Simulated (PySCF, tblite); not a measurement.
**C₄H₇Ga: geometry, infrared bands, NMR shifts and spin-spin couplings**

Aim: predict the infrared bands, NMR shifts and spin-spin couplings of C₄H₇Ga (`C[C@@H]1C=[C]1[GaH2]`).

Computed with tblite 0.8.0 and PySCF 2.14.0, with density-fitted response routines of our own, on a single molecule in the gas phase. Atoms count from 0, in the outputs and in this text.

### Step 1. Starting geometry

12 atoms, charge 0, multiplicity 1; geometry from: force field or distance geometry start.

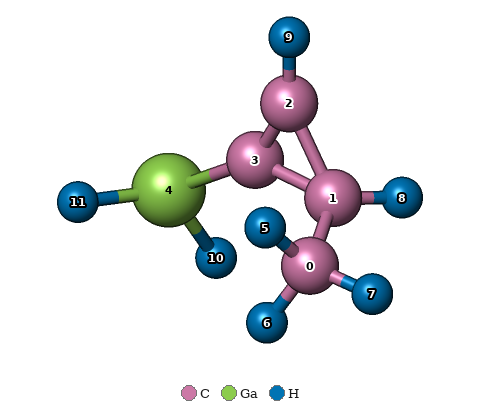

The starting geometry (carbon pink, gallium green, hydrogen blue), atoms numbered.

### Step 2. Relaxing the molecule with GFN2-xTB

The job: settings as JSON, then the geometry in Å.

```
{"job": {"kind": "relax", "xc": "GFN2-xTB", "basis": "xTB"}, "charge": 0, "multiplicity": 1}
C     -1.409400     0.832200    -0.424000
C     -0.783700    -0.498300    -0.118000
C     -0.346600    -0.698200     1.307300
C      0.613100    -0.510600     0.400200
Ga     2.528700    -0.348500    -0.162000
H     -1.443800     1.382400     0.534000
H     -0.714400     1.386100    -1.105000
H     -2.399300     0.729700    -0.878200
H     -1.132700    -1.407400    -0.613000
H     -0.676700    -0.863300     2.337700
H      2.822000    -0.961200    -1.671000
H      2.943800     0.956400     0.365800
```

The run is started by

```
> OMP_NUM_THREADS=1 python probes_run.py task.json out
```

This one command runs all jobs of the session in turn.

The program printed:

```text
step      E/eV     max force
  0    -358.54766    1.986
  1    -358.71060    1.255
  2    -358.83686    0.711
  3    -358.86812    1.041
  4    -358.90990    0.882
  5    -358.96752    0.807
  6    -359.01792    0.489
  7    -359.02995    0.303
  8    -359.03788    0.220
  9    -359.04449    0.211
 10    -359.05069    0.235
 11    -359.05550    0.172
 12    -359.05981    0.163
 13    -359.06341    0.148
 14    -359.06606    0.150
 15    -359.06792    0.108
 16    -359.06913    0.080
 17    -359.06987    0.075
 18    -359.07036    0.068
 19    -359.07074    0.053
 20    -359.07105    0.047
 21    -359.07127    0.035
 22    -359.07140    0.028
 23    -359.07152    0.029
 24    -359.07171    0.043
 25    -359.07202    0.051
 26    -359.07239    0.049
 27    -359.07273    0.044
 28    -359.07300    0.051
 29    -359.07329    0.061
 30    -359.07365    0.059
 31    -359.07402    0.048
 32    -359.07435    0.047
 33    -359.07463    0.049
 34    -359.07502    0.065
 35    -359.07566    0.075
 36    -359.07667    0.116
 37    -359.07795    0.128
 38    -359.07957    0.122
 39    -359.08163    0.146
 40    -359.08375    0.142
 41    -359.08580    0.196
 42    -359.08778    0.202
 43    -359.07647    0.667
 44    -359.09002    0.106
 45    -359.09111    0.082
 46    -359.09118    0.405
 47    -359.09474    0.088
 48    -359.09582    0.087
 49    -359.09673    0.235
 50    -359.09795    0.084
 51    -359.09850    0.074
 52    -359.09948    0.081
 53    -359.09982    0.060
 54    -359.10049    0.056
 55    -359.10098    0.058
 56    -359.10135    0.051
 57    -359.10157    0.045
 58    -359.10171    0.035
 59    -359.10183    0.057
 60    -359.10198    0.041
 61    -359.10231    0.038
 62    -359.10248    0.041
 63    -359.10283    0.039
 64    -359.10315    0.043
 65    -359.10338    0.025
 66    -359.10343    0.063
 67    -359.10354    0.023
 68    -359.10360    0.022
 69    -359.10380    0.024
 70    -359.10392    0.027
 71    -359.10408    0.031
 72    -359.10421    0.035
 73    -359.10448    0.035
 74    -359.10488    0.048
 75    -359.10536    0.049
 76    -359.10575    0.044
 77    -359.10602    0.046
 78    -359.10626    0.043
 79    -359.10661    0.042
 80    -359.10699    0.036
 81    -359.10729    0.036
 82    -359.10748    0.038
 83    -359.10763    0.031
 84    -359.10779    0.022
 85    -359.10797    0.020
 86    -359.10805    0.017
 87    -359.10809    0.015
 88    -359.10812    0.017
 89    -359.10816    0.016
 90    -359.10823    0.024
 91    -359.10829    0.023
 92    -359.10833    0.013
 93    -359.10834    0.011
 94    -359.10836    0.012
 95    -359.10839    0.014
 96    -359.10842    0.016
 97    -359.10846    0.018
 98    -359.10849    0.021
 99    -359.10855    0.024
100    -359.10866    0.041
101    -359.10888    0.065
102    -359.10924    0.079
103    -359.10964    0.065
104    -359.10994    0.031
105    -359.11006    0.015
106    -359.11006    0.026
107    -359.11011    0.028
108    -359.11012    0.026
109    -359.11013    0.009
```

The steps of the relaxation: (not every step is listed)

```
step  energy from step 0 (eV)  largest force (eV/Å)
   0                   0.0000                1.9863
   1                  -0.1629                1.2551
   2                  -0.2892                0.7113
   3                  -0.3205                1.0411
   4                  -0.3622                0.8819
   5                  -0.4199                0.8068
   6                  -0.4703                0.4892
   7                  -0.4823                0.3027
   8                  -0.4902                0.2205
  17                  -0.5222                0.0752
  26                  -0.5247                0.0491
  35                  -0.5280                0.0754
  44                  -0.5424                0.1064
  53                  -0.5522                0.0603
  62                  -0.5548                0.0411
  71                  -0.5564                0.0308
  80                  -0.5593                0.0361
  89                  -0.5605                0.0159
  98                  -0.5608                0.0214
 104                  -0.5623                0.0309
 105                  -0.5624                0.0152
 106                  -0.5624                0.0263
 107                  -0.5625                0.0283
 108                  -0.5625                0.0256
 109                  -0.5625                0.0090
```

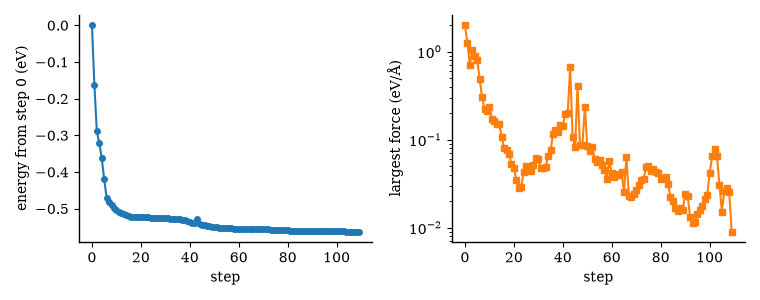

Energy and largest force along the relaxation.

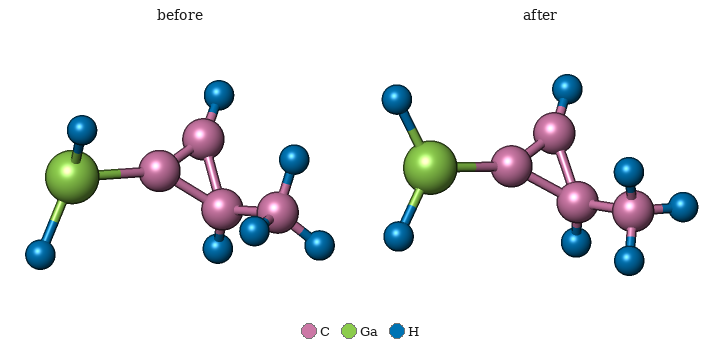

The geometry before (left) and after (right).

Distances of close pairs at the start and the end, largest changes first:

```
   bond  before (Å)  after (Å)  change (Å)
Ga4–H11       1.468      1.573      +0.106
Ga4–H10       1.655      1.571      -0.084
  C1–C3       1.490      1.532      +0.042
 C3–Ga4       2.003      1.970      -0.033
  C0–H6       1.120      1.089      -0.030
  C2–H9       1.095      1.065      -0.030
  C1–C2       1.504      1.484      -0.020
  C2–C3       1.334      1.317      -0.017
```

The final coordinates are the input of the step that follows.

### Step 3. Infrared spectrum with GFN2-xTB

The job: settings as JSON, then the geometry in Å.

```
{"job": {"kind": "ir", "xc": "GFN2-xTB", "basis": "xTB"}, "charge": 0, "multiplicity": 1}
C     -1.511409     0.787250    -0.509068
C     -0.859140    -0.514401    -0.098025
C     -0.319398    -0.684864     1.274047
C      0.605805    -0.520236     0.351127
Ga     2.477334    -0.172099    -0.154363
H     -1.005013     1.627549    -0.034167
H     -1.456681     0.914947    -1.589469
H     -2.561139     0.804120    -0.216128
H     -1.257102    -1.385343    -0.614062
H     -0.591126    -0.844811     2.290941
H      2.962833    -0.351565    -1.637589
H      3.516234     0.338765     0.910728
```

The program printed:

```text
mode    cm-1     km/mol
  1      57.7      0.01
  2      78.3      0.25
  3     108.0      0.14
  4     152.0      0.32
  5     340.4     20.40
  6     373.7     20.87
  7     406.3    101.97
  8     413.5    143.29
  9     447.9    104.19
 10     686.2     71.24
 11     696.9    372.01
 12     867.2     10.08
 13     885.9      2.80
 14     944.0      6.60
 15     988.0     11.60
 16    1079.3      1.24
 17    1086.3     12.47
 18    1219.1      3.71
 19    1338.6     22.52
 20    1406.6      3.55
 21    1489.9      2.72
 22    1493.0      3.48
 23    1586.3    234.07
 24    1633.8    750.65
 25    1722.0     80.72
 26    2974.0     51.34
 27    3001.5     42.36
 28    3007.4     49.89
 29    3014.5     33.60
 30    3199.3      9.32
```

Which atoms move in the most intense modes:

```
cm⁻¹  km/mol                                 atoms
 406   102.0           H10 25 %, H11 24 %, C2 11 %
 414   143.3                    H11 39 %, H10 37 %
 448   104.2  C3 28 %, C1 17 %, H10 15 %, H11 13 %
 686    71.2                      H9 61 %, C2 21 %
 697   372.0           H10 42 %, H11 42 %, H9 11 %
1586   234.1                    H11 61 %, H10 35 %
1634   750.6                    H10 63 %, H11 35 %
1722    80.7                      C3 49 %, C2 38 %
```

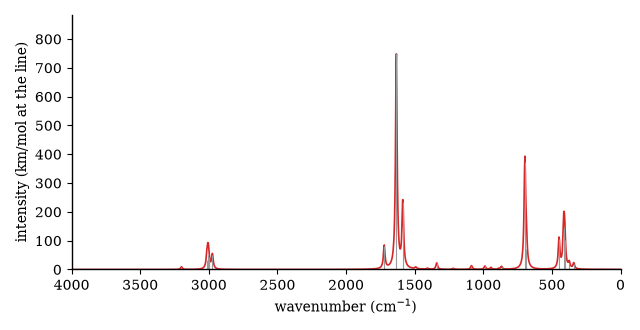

The infrared spectrum from these modes, unscaled. Lines are broadened to a width of 14 cm⁻¹ (Lorentzian).

### Step 4. Nuclear shieldings: PBE0/pcSseg-1

The job, as its differences from that of step 3:

```diff
@@ -1,2 +1,2 @@
-{"job": {"kind": "ir", "xc": "GFN2-xTB", "basis": "xTB"}, "charge": 0, "multiplicity": 1}
+{"job": {"kind": "nmr", "xc": "PBE0", "basis": "pcSseg-1"}, "charge": 0, "multiplicity": 1}
 C     -1.511409     0.787250    -0.509068
```

Level: GIAO PBE0/pcSseg-1 NMR shielding, non-relativistic, gas phase.

The program printed:

```text
coarse grid: 45440 points
cycle   1  E = -2080.6164437921  dE = -1.669e-02  |g| = 1.005e+00  |ddm| = 3.203e+00
cycle   2  E = -2080.5467030559  dE =  6.974e-02  |g| = 1.197e+00  |ddm| = 1.237e+00
cycle   3  E = -2080.7119516221  dE = -1.652e-01  |g| = 8.949e-02  |ddm| = 8.063e-01
cycle   4  E = -2080.7130458233  dE = -1.094e-03  |g| = 5.080e-02  |ddm| = 1.245e-01
cycle   5  E = -2080.7136563550  dE = -6.105e-04  |g| = 1.316e-02  |ddm| = 4.539e-02
cycle   6  E = -2080.7136959028  dE = -3.955e-05  |g| = 4.181e-03  |ddm| = 1.354e-02
cycle   7  E = -2080.7137001293  dE = -4.227e-06  |g| = 4.395e-04  |ddm| = 3.858e-03
final grid: 95728 points
cycle   8  E = -2080.7137080091  dE =  1.668e-08  |g| = 5.692e-04  |ddm| = 1.395e-03
cycle   9  E = -2080.7137078589  dE =  1.503e-07  |g| = 9.726e-04  |ddm| = 1.211e-03
cycle  10  E = -2080.7137080832  dE = -2.244e-07  |g| = 1.178e-04  |ddm| = 7.826e-04
cycle  11  E = -2080.7137080866  dE = -3.402e-09  |g| = 1.996e-05  |ddm| = 1.130e-04
cycle  12  E = -2080.7137080867  dE = -9.140e-11  |g| = 2.652e-06  |ddm| = 2.161e-05
converged SCF energy = -2080.7137080867

GIAO shielding tensors (ppm)
atom      isotropic    diamagn.    paramagn.     s11        s22        s33       span
  0 C      156.849     247.241     -90.393    127.018    153.849    189.679     62.661
  1 C      169.037     246.459     -77.422    118.735    142.398    245.978    127.244
  2 C       30.189     257.753    -227.563   -126.952     42.763    174.756    301.708
  3 C       41.794     257.830    -216.036   -102.935     40.101    188.216    291.151
  4 Ga    1216.261    2636.138   -1419.877    980.970   1234.531   1433.283    452.313
  5 H       31.775      30.300       1.475     28.702     30.211     36.413      7.711
  6 H       29.746      29.806      -0.060     26.138     27.953     35.146      9.008
  7 H       29.934      28.879       1.055     25.749     27.895     36.158     10.408
  8 H       30.082      30.820      -0.738     23.847     27.512     38.888     15.041
  9 H       22.823      33.199     -10.376     17.845     25.076     25.549      7.704
 10 H       25.161      27.189      -2.027     19.798     21.191     34.495     14.697
 11 H       25.077      26.837      -1.760     20.545     20.869     33.817     13.272
```

It took 14 s on 1 thread of Arm Neoverse V1, shared host; peak memory 0.66 GiB.

Shifts follow as δ = σ(reference) − σ, with reference shieldings (ppm) from runs at the same level and on the same kind of geometry: 1H TMS 31.72, 13C TMS 186.9. The references are single molecules in the gas phase. Atoms listed in one row are averaged.

```
     atoms                               environment  σ (ppm)  δ (ppm)
        C2                                 alkene CH     30.2    156.7
        C3           fully substituted alkene carbon     41.8    145.1
        C0                             methyl carbon    156.8     30.1
        C1                three-membered-ring carbon    169.0     17.9
        H9                  hydrogen on an alkene CH    22.82     8.89
  H10, H11              hydrogen on a Ga bonded to C    25.12     6.60
        H8  hydrogen on a three-membered-ring carbon    30.08     1.63
H5, H6, H7               hydrogen on a methyl carbon    30.48     1.23
       Ga4                       Ga bonded to C, 2 H     1216        –
```

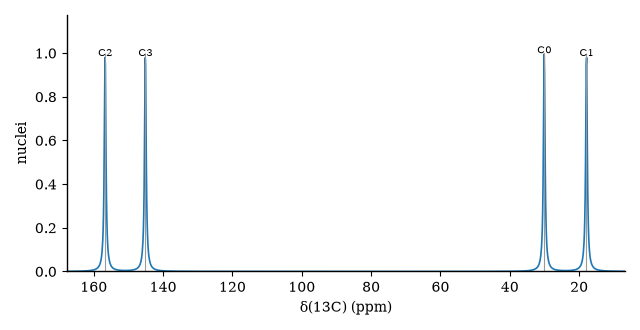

13C lines at the computed shifts, without couplings. Lines are broadened to a width of 0.56 ppm (Lorentzian).

The run also stored atomic charges by several schemes (e):

```
atoms  Mulliken    IAO  Hirshfeld  ESP fit
   C0     -0.21  -0.43      -0.13    -0.41
   C1     -0.22  -0.11      -0.05     0.16
   C2     -0.07  -0.13      -0.04    -0.18
   C3     -0.39  -0.29      -0.15    -0.42
  Ga4      0.61   0.54       0.44     0.84
```

Mulliken charges:

```
atom  value (e)
  C0      -0.21
  C1      -0.22
  C2      -0.07
  C3      -0.39
 Ga4       0.61
  H5       0.10
  H6       0.11
  H7       0.11
  H8       0.12
  H9       0.08
 H10      -0.12
 H11      -0.12
```

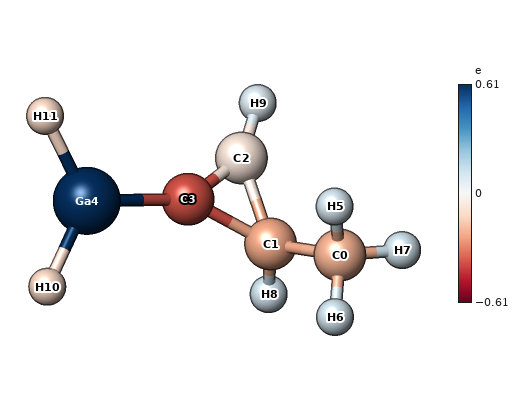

Mulliken charges, as colours on the atoms.

Mayer bond orders: C0–C1 1.02, C1–C2 0.94, C2–C3 1.70, C3–Ga4 0.76, C3–C1 0.90.

Ring of atoms C1, C2, C3: NICS(0) -27.9, NICS(1) -7.7, NICS(1)zz -15.6 ppm (means of both faces).

In rings of three or four atoms NICS is ruled by the nearby σ bonds, so it says little on aromaticity.

### Step 5. Indirect couplings: B3LYP/pcSseg-1+pcJ-1

The job, as its differences from that of step 4:

```diff
@@ -1,2 +1,2 @@
-{"job": {"kind": "nmr", "xc": "PBE0", "basis": "pcSseg-1"}, "charge": 0, "multiplicity": 1}
+{"job": {"kind": "j", "xc": "B3LYP", "basis": "pcJ-1"}, "charge": 0, "multiplicity": 1}
 C     -1.511409     0.787250    -0.509068
```

With the program's defaults for keys left out, this is: B3LYP/pcJ-1 Ga:pcSseg-1 indirect spin-spin coupling, non-relativistic, gas phase.

The program printed:

```text
coarse grid: 45440 points
cycle   1  E = -2081.1313583638  dE = -4.790e-02  |g| = 1.105e+00  |ddm| = 2.992e+00
cycle   2  E = -2080.9970599195  dE =  1.343e-01  |g| = 1.411e+00  |ddm| = 1.437e+00
cycle   3  E = -2081.2473148919  dE = -2.503e-01  |g| = 1.324e-01  |ddm| = 1.022e+00
cycle   4  E = -2081.2504744585  dE = -3.160e-03  |g| = 8.237e-02  |ddm| = 1.984e-01
cycle   5  E = -2081.2519879416  dE = -1.513e-03  |g| = 2.579e-02  |ddm| = 6.838e-02
cycle   6  E = -2081.2521448385  dE = -1.569e-04  |g| = 6.221e-03  |ddm| = 2.426e-02
cycle   7  E = -2081.2521540261  dE = -9.188e-06  |g| = 6.179e-04  |ddm| = 6.045e-03
final grid: 95728 points
cycle   8  E = -2081.2521385779  dE =  1.225e-07  |g| = 9.991e-04  |ddm| = 1.712e-03
cycle   9  E = -2081.2521378513  dE =  7.266e-07  |g| = 2.010e-03  |ddm| = 2.242e-03
cycle  10  E = -2081.2521388130  dE = -9.617e-07  |g| = 1.946e-04  |ddm| = 1.489e-03
cycle  11  E = -2081.2521388217  dE = -8.635e-09  |g| = 2.885e-05  |ddm| = 1.746e-04
cycle  12  E = -2081.2521388219  dE = -1.905e-10  |g| = 3.927e-06  |ddm| = 3.160e-05
converged SCF energy = -2081.2521388219

Indirect spin-spin couplings (Hz)
  i      j    bonds     total        FC       PSO       DSO        SD
  0 C    1 C    1     44.986    45.344    -0.568     0.210         -
  0 C    2 C    2     -1.438    -1.130    -0.288    -0.020         -
  0 C    3 C    2      0.496     0.725    -0.243     0.015         -
  0 C    5 H    1    132.486   130.690     1.107     0.690         -
  0 C    6 H    1    129.962   128.089     1.235     0.637         -
  0 C    7 H    1    130.380   128.514     1.241     0.625         -
  0 C    8 H    2     10.900    10.922     0.213    -0.235         -
  0 C    9 H    3     -0.595    -0.568     0.253    -0.279         -
  0 C   10 H    4     -0.309    -0.217     0.051    -0.143         -
  0 C   11 H    4     -0.749    -0.552     0.113    -0.311         -
  1 C    2 C    1     15.583    16.907    -1.523     0.199         -
  1 C    3 C    1      3.349     3.966    -0.858     0.241         -
  1 C    5 H    2     -6.396    -6.528     0.213    -0.081         -
  1 C    6 H    2     -3.929    -3.915     0.065    -0.079         -
  1 C    7 H    2     -3.794    -3.820     0.128    -0.103         -
  1 C    8 H    1    173.915   172.470     0.428     1.017         -
  1 C    9 H    2      2.666     2.550     0.676    -0.560         -
  1 C   10 H    3     -0.764    -0.575     0.028    -0.216         -
  1 C   11 H    3      4.757     5.131     0.142    -0.516         -
  2 C    3 C    1     45.863    53.225    -7.589     0.227         -
  2 C    5 H    3      1.419     1.343     0.001     0.075         -
  2 C    6 H    3     10.721    10.915     0.255    -0.448         -
  2 C    7 H    3      2.905     2.906     0.131    -0.131         -
  2 C    8 H    2     -2.582    -2.485     0.211    -0.307         -
  2 C    9 H    1    235.052   235.908    -1.664     0.808         -
  2 C   10 H    3      6.419     6.625     0.402    -0.609         -
  2 C   11 H    3     -1.531    -1.409     0.171    -0.292         -
  3 C    5 H    3      3.333     3.097    -0.019     0.255         -
  3 C    6 H    3      1.715     1.629     0.149    -0.063         -
  3 C    7 H    3     11.081    11.160     0.264    -0.342         -
  3 C    8 H    2      2.124     2.006     0.267    -0.149         -
  3 C    9 H    2      3.646     4.083     0.253    -0.691         -
  3 C   10 H    2     31.973    32.819    -0.132    -0.715         -
  3 C   11 H    2     32.577    33.413    -0.123    -0.713         -
  5 H    6 H    2    -13.169   -13.395     2.739    -2.513         -
  5 H    7 H    2    -13.575   -13.770     2.756    -2.561         -
  5 H    8 H    3     10.709    10.666     2.816    -2.774         -
  5 H    9 H    4      0.239     0.188     0.700    -0.649         -
  5 H   10 H    5     -0.512     0.003     0.178    -0.693         -
  5 H   11 H    5     -0.454     0.121     0.047    -0.623         -
  6 H    7 H    2    -14.065   -14.276     2.877    -2.666         -
  6 H    8 H    3      2.851     2.822     0.421    -0.391         -
  6 H    9 H    4      0.575     0.630     1.739    -1.794         -
  7 H    8 H    3      1.367     1.388     0.711    -0.732         -
  7 H    9 H    4      1.521     1.522     0.571    -0.572         -
  7 H   10 H    5     -0.393    -0.101     0.727    -1.019         -
  7 H   11 H    5      0.826     1.327     0.704    -1.205         -
  8 H    9 H    3     -0.246    -0.266     1.877    -1.857         -
  8 H   11 H    4     -1.871    -0.796     0.915    -1.991         -
  9 H   10 H    4     -1.384    -0.351     1.045    -2.079         -
  9 H   11 H    4      0.691     0.926     0.434    -0.669         -
 10 H   11 H    2     52.773    56.827     1.196    -5.249         -
```

It took 29 s on 1 thread of Arm Neoverse V1, shared host; peak memory 0.93 GiB.

Couplings of 1 Hz or more, nine at most for each number of bonds, with means over like pairs (isotopes 13C, 1H):

```
   pair  bonds  J (Hz)  Fermi contact (Hz)
  C2–H9      1   235.1               235.9
  C1–H8      1   173.9               172.5
  C0–H5      1   130.9               129.1
  C2–C3      1    45.9                53.2
  C0–C1      1    45.0                45.3
  C1–C2      1    15.6                16.9
  C1–C3      1     3.3                 4.0
H10–H11      2    52.8                56.8
 C3–H10      2    32.3                33.1
  H5–H6      2   -13.6               -13.8
  C0–H8      2    10.9                10.9
  C1–H5      2    -4.7                -4.8
  C3–H9      2     3.6                 4.1
  C1–H9      2     2.7                 2.5
  C2–H8      2    -2.6                -2.5
  C3–H8      2     2.1                 2.0
  C3–H5      3     5.4                 5.3
  C2–H5      3     5.0                 5.1
  H5–H8      3     5.0                 5.0
 C2–H10      3     2.4                 2.6
 C1–H10      3     2.0                 2.3
```

The spin-dipole term was not solved, so all couplings lack that part.

The response was solved for the nuclei of C, H alone, so couplings that need other nuclei can be missing.

Quadrupole couplings from the field gradients of the same density:

```
atom  isotope  eQq/h (MHz)     η
 Ga4     69Ga        159.1  0.12
```

Shifts (PBE0/pcSseg-1, unscaled) and these couplings together give the proton spectrum at 400 MHz below. Couplings to quadrupolar nuclei are left out.

1H NMR δ 8.89 (s, 1H), 6.60 (br, 2H), 1.63 (q, J = 5.0 Hz, 1H), 1.23 (d, J = 5.0 Hz, 3H).

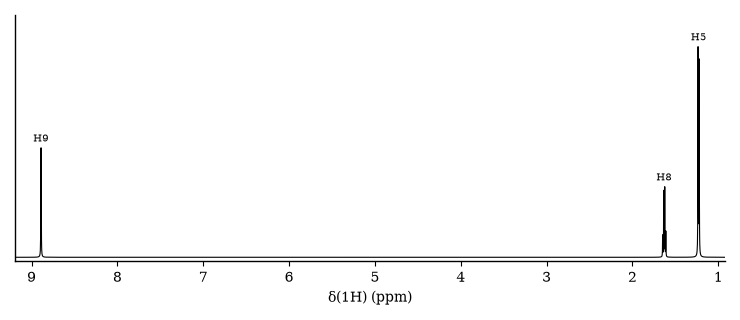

Simulated proton spectrum at 400 MHz, by exact diagonalisation of each spin system; lines 1.2 Hz wide, exchangeable protons uncoupled, protons on B, Al or Ga left out.

### Step 6. What came out

| quantity | value |
| --- | --- |
| strongest single infrared mode (GFN2-xTB) | 1634 cm⁻¹, 751 km/mol |
| zero-point energy (GFN2-xTB) | 52.5 kcal/mol |
| 13C shifts against TMS (PBE0/pcSseg-1) | 156.7, 145.1, 30.1, 17.9 ppm |
| 1H shifts against TMS (PBE0/pcSseg-1, means over atoms taken as alike) | 8.89, 6.60, 1.63, 1.23 ppm |
| shieldings of Ga (PBE0/pcSseg-1) | Ga4 1216.3 ppm |
| largest coupling of the table (B3LYP/pcSseg-1+pcJ-1) | 1J(C,H) C2–H9, 235.1 Hz |

The optimisation took 109 steps and gained 0.562 eV; among the close pairs (by a distance rule), Ga4–H11 changed most, from 1.468 to 1.573 Å. No mode is imaginary among the 30: a minimum at this level. The strongest single mode, at 1634 cm⁻¹, moves mainly H10 and H11. Unscaled tight-binding wavenumbers are off by several per cent, some by more. Its intensities can rank the bands wrongly. At PBE0/pcSseg-1: The largest span, 452 ppm, is at Ga4, where the paramagnetic term is -1420 ppm. In the run at B3LYP/pcSseg-1+pcJ-1, the largest coupling of the table is C2–H9, 235.1 Hz, of which the Fermi-contact term gives 235.9 Hz. Couplings across rotatable bonds belong to this one conformer; where others are populated, the observed values are averages. Spin-orbit coupling is left out, which matters for shieldings and couplings at and beside the heavy atoms.
